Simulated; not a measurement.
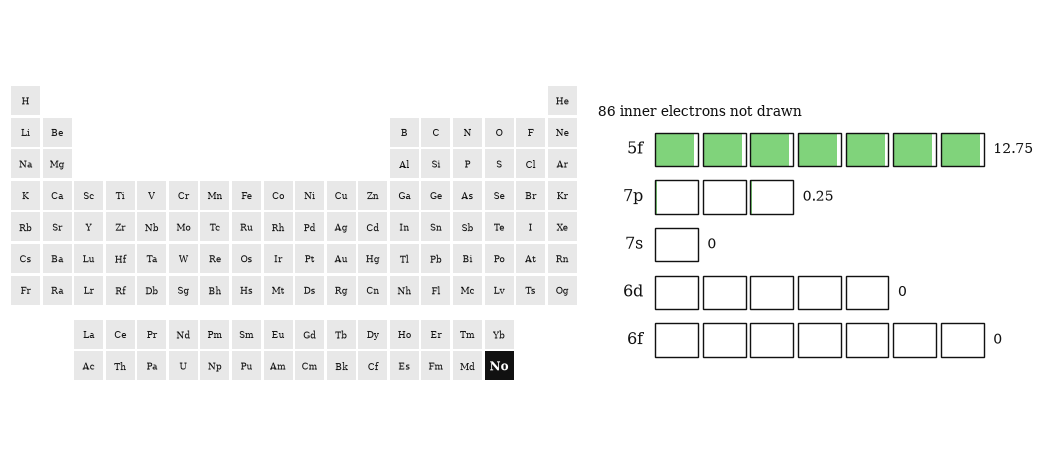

*Left, the place of nobelium in the periodic table; right, the outer shells as the input fills them: a box for each of the 2l + 1 orbitals, shaded by the share of the shell that is filled, with the electron count at the right.*

**Run report: No³⁺, atomic calculation**

- system: No³⁺ (Z = 102, 99 electrons) in the configuration [Rn] 5f12.75 7p0.25 (open shells shared over both j by 2j + 1).
- method: Dirac Kohn-Sham, PBE, spin-unpolarised, spherical densities, point nucleus (the in-house radial solver)

**Input file**
```
Z 102
configuration [Rn] 5f12.75 7p0.25 7s0 6d0 6f0
relativity Dirac
functional pbe,pbe
spin unpolarised
j_filling average
nucleus point
c 137.035999084
```

Energies in input and log are in hartree, lengths in bohr.

Hardware: 1 CPU thread, shared host.

Launched within a batch (the task file carries these settings):
```bash
python <driver script> task.json out
```

**The program's output**
```
1s1/2   1   2.0000       -5513.61541064
2s1/2   1   2.0000       -1073.45745043
2p1/2   1   2.0000       -1037.58276166
2p3/2   1   4.0000        -798.71956067
3s1/2   1   2.0000        -280.28771599
3p1/2   1   2.0000        -264.15704667
3p3/2   1   4.0000        -207.63410752
3d3/2   1   4.0000        -183.52611157
3d5/2   1   6.0000        -172.87082400
4s1/2   1   2.0000         -76.30621086
4p1/2   1   2.0000         -68.85891373
4p3/2   1   4.0000         -53.37741860
4d3/2   1   4.0000         -42.00266128
4d5/2   1   6.0000         -39.29511502
4f5/2   1   6.0000         -24.30693827
4f7/2   1   8.0000         -23.54589693
5s1/2   1   2.0000         -18.57543909
5p1/2   1   2.0000         -15.48085133
5p3/2   1   4.0000         -11.40115622
5d3/2   1   4.0000          -6.96694413
5d5/2   1   6.0000          -6.36833534
5f5/2   1   5.4643          -1.46474941
5f7/2   1   7.2857          -1.37312527
6s1/2   1   2.0000          -3.52111154
6p1/2   1   2.0000          -2.57866876
6p3/2   1   4.0000          -1.91812411
7p1/2   1   0.0833          -0.74910773
7p3/2   1   0.1667          -0.64822151
7s1/2   1   0.0000          -0.95763351
6d3/2   1   0.0000          -0.93531282
6d5/2   1   0.0000          -0.88906215
6f5/2   1   0.0000          -0.36318638
6f7/2   1   0.0000          -0.36100751
Etot -36810.11902338739
Ekin 48535.27602125063
Encl -98157.9327876918
Eh 13395.602611633243
Exc -583.0648685794706
err 8.440051281935348e-09
it 15
```

**Orbitals**

| orbital | occupation | energy (eV) | ⟨r⟩ (bohr) | outer maximum (bohr) |
| --- | --- | --- | --- | --- |
| 1s | 2 | −150033.1 | 0.01157 | 0.00659 |
| 2s | 2 | −29210.3 | 0.04770 | 0.0410 |
| 2p1/2 | 2 | −28234.1 | 0.03802 | 0.0283 |
| 2p3/2 | 4 | −21734.3 | 0.04974 | 0.0386 |
| 3s | 2 | −7627.0 | 0.1251 | 0.117 |
| 3p1/2 | 2 | −7188.1 | 0.1168 | 0.107 |
| 3p3/2 | 4 | −5650.0 | 0.1377 | 0.128 |
| 3d3/2 | 4 | −4994.0 | 0.1180 | 0.0973 |
| 3d5/2 | 6 | −4704.1 | 0.1240 | 0.102 |
| 4s | 2 | −2076.4 | 0.2695 | 0.259 |
| 4p1/2 | 2 | −1873.7 | 0.2665 | 0.254 |
| 4p3/2 | 4 | −1452.5 | 0.3060 | 0.292 |
| 4d3/2 | 4 | −1143.0 | 0.2991 | 0.278 |
| 4d5/2 | 6 | −1069.3 | 0.3103 | 0.289 |
| 4f5/2 | 6 | −661.425 | 0.2921 | 0.240 |
| 4f7/2 | 8 | −640.716 | 0.2974 | 0.244 |
| 5s | 2 | −505.463 | 0.5453 | 0.524 |
| 5p1/2 | 2 | −421.255 | 0.5609 | 0.534 |
| 5p3/2 | 4 | −310.241 | 0.6433 | 0.609 |
| 5d3/2 | 4 | −189.580 | 0.6994 | 0.642 |
| 5d5/2 | 6 | −173.291 | 0.7271 | 0.665 |
| 6s | 2 | −95.814 | 1.190 | 1.09 |
| 6p1/2 | 2 | −70.169 | 1.314 | 1.18 |
| 6p3/2 | 4 | −52.195 | 1.568 | 1.39 |
| 5f5/2 | 5.464 | −39.858 | 0.9863 | 0.773 |
| 5f7/2 | 7.286 | −37.365 | 1.017 | 0.789 |
| 7s | 0 | −26.059 | 2.846 | 2.60 |
| 6d3/2 | 0 | −25.451 | 2.188 | 1.82 |
| 6d5/2 | 0 | −24.193 | 2.295 | 1.91 |
| 7p1/2 | 0.083 | −20.384 | 3.293 | 3.00 |
| 7p3/2 | 0.167 | −17.639 | 3.761 | 3.48 |
| 6f5/2 | 0 | −9.883 | 4.740 | 4.19 |
| 6f7/2 | 0 | −9.824 | 4.783 | 4.24 |

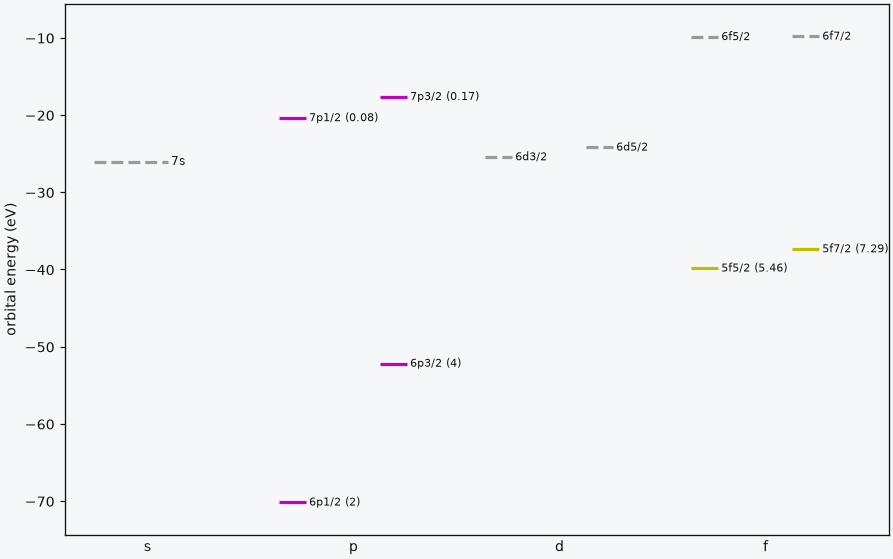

*The outer levels are drawn by angular momentum (occupations in brackets, the lower j at the left of each column, empty levels dashed).*

The highest occupied level is 7p3/2 at −17.6 eV. From the top down the occupied levels run 7p3/2 (−17.6 eV), 7p1/2 (−20.4 eV), 5f7/2 (−37.4 eV), 5f5/2 (−39.9 eV), 6p3/2 (−52.2 eV), 6p1/2 (−70.2 eV). The lowest empty level drawn is 7s at −26.1 eV, below the highest occupied one, so this filling isn't the aufbau one. Spin-orbit splittings: 6f 0.0593 eV, 7p 2.75 eV, 6d 1.26 eV, 5f 2.49 eV. The order isn't aufbau: the empty 7s, 6d3/2 and 6d5/2 levels lie under the highest occupied one.

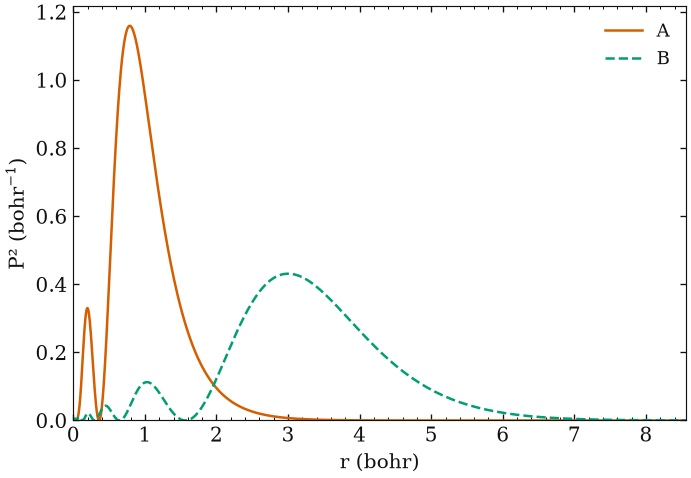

*The radial probability densities P² (large components) of 5f7/2 and 7p1/2.*

A is 5f7/2; B is 7p1/2. 5f7/2: outer maximum at 0.789 bohr, ⟨r⟩ = 1.02 bohr, 1 node, eigenvalue −37.4 eV; 7p1/2: outer maximum at 3.00 bohr, ⟨r⟩ = 3.29 bohr, 5 nodes, eigenvalue −20.4 eV. The innermost lobes are too small to be seen at this scale.

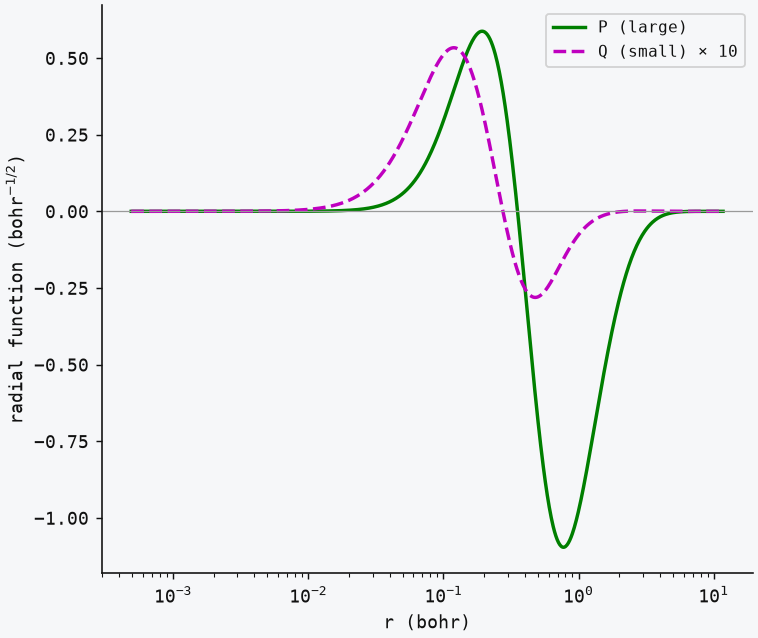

*The large and small radial components of one occupied spinor.*

It is 5f5/2. The spinor has κ = 3: the large component has l = 3 and 1 radial node (r = 0.354 bohr), the small one has l = 2. The small component carries 0.062 % of the norm; ⟨r⟩ = 0.986 bohr and the eigenvalue is −39.9 eV. The nodes of P give n − l − 1 and its extent picks the shell; Q has as many nodes as P for κ < 0 and one more for κ > 0.

**Summary**

| quantity | value |
| --- | --- |
| outcome | converged |
| total energy | −36810.1190 hartree |
| kinetic energy | 48535.2760 hartree |
| electron–nucleus energy | −98157.9328 hartree |
| Hartree energy | 13395.6026 hartree |
| exchange–correlation energy | −583.064869 hartree |
| radius at density 0.001 e/bohr³ | 3.51 bohr |
| SCF iterations | 15 |

Time and hardware: the run behind this took 0.35 s on one thread (processor not recorded).
